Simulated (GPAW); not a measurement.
# Cu(110): dipole along the normal against field, fitted and tested on a withheld row

System: Cu(110), 9 Cu in the cell. Cell as run: a = 3.610, b = 2.553, c = 26.211 Å, angles 90.0, 90.0, 90.0°, 9 atoms. From the study “A 9-layer slab of Cu(110) in an electric field”.

Method: GPAW, PAW setups; slab in vacuum, relaxation; induced dipole against applied field (GPAW 26.7.0). Settings shared by all rows: cutoff 400 eV. The in-plane lattice was kept as typed, which isn't the functional's own and leaves some strain; spin-orbit coupling and temperature are left out.

Computed values, one withheld:

```csv
field (V/Å),dipole along the normal (e·Å)
-0.2,?
-0.1,-0.0676
-0.05,-0.0345
0,-0.0013
0.05,0.0320
0.1,0.0652
0.2,0.1318
0.3,0.1981
```

What dipole along the normal should the row at field = -0.2 V/Å hold? Fit a suitable law to the other rows.

**Law.** In a weak field the induced dipole is proportional to the field, so the points should lie on a straight line whose intercept is the permanent dipole. In symbols, p = c0 + c1 F, with dipole along the normal in e·Å.

**Fit.** Least squares on 7 rows: the means are 0.0714286 for F and 0.0462429 for the value; the sums about the means are Sxx = 0.119286 and Sxy = 0.0792736. So c1 = Sxy/Sxx = 0.664569 and c0 = 0.0462429 − c1 × 0.0714286 = -0.0012263.

```csv
field (V/Å),computed,fit,computed − fit
-0.1,-0.0676,-0.06768,0.00008
-0.05,-0.0345,-0.03445,-0.00005
0,-0.0013,-0.00123,-0.00007
0.05,0.0320,0.03200,0.00000
0.1,0.0652,0.06523,-0.00003
0.2,0.1318,0.13169,0.00011
0.3,0.1981,0.19814,-0.00004
```

The slope, 0.665 e Å²/V, is the response of the cell; times 14.40 eV Å it is a polarisability volume α of 9.57 Å³. Over the cell's area of 9.215 Å², 4πα/A = 13 Å, which in a slab model is d (1 − 1/ε).

**Prediction.** At field = -0.2 V/Å the law predicts -0.13414 e·Å. The computed value is -0.1341 e·Å, within one unit of its last digit of the prediction. The row lies beyond the fitted rows, so this is an extrapolation. The miss is of the size of the rounding of the printed values.

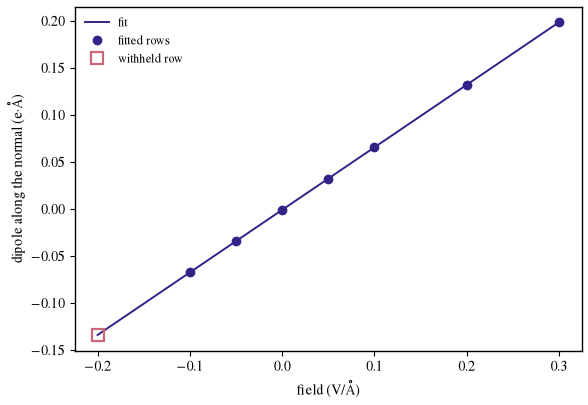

The rows, the fitted law and the withheld row.

Measured cost of this study's runs, whether or not they are used above (GPAW, whole script, PBE, Cu, 9 atoms, k-mesh 9×12, cutoff 400 eV): 8 runs, 6.5 to 39 min each, on 1 thread of Intel Xeon Platinum 8559C (Emerald Rapids), shared host.

[Logs are printed without paths, hosts, clocks, repeated set-up lines and the standing remarks that a program may print on its own settings, such as how far it seeks lower states.]

[Hosts, paths, dates, database ids (printed as entryN), source tags and the programs' standing remarks are cut or masked in the printed files.]
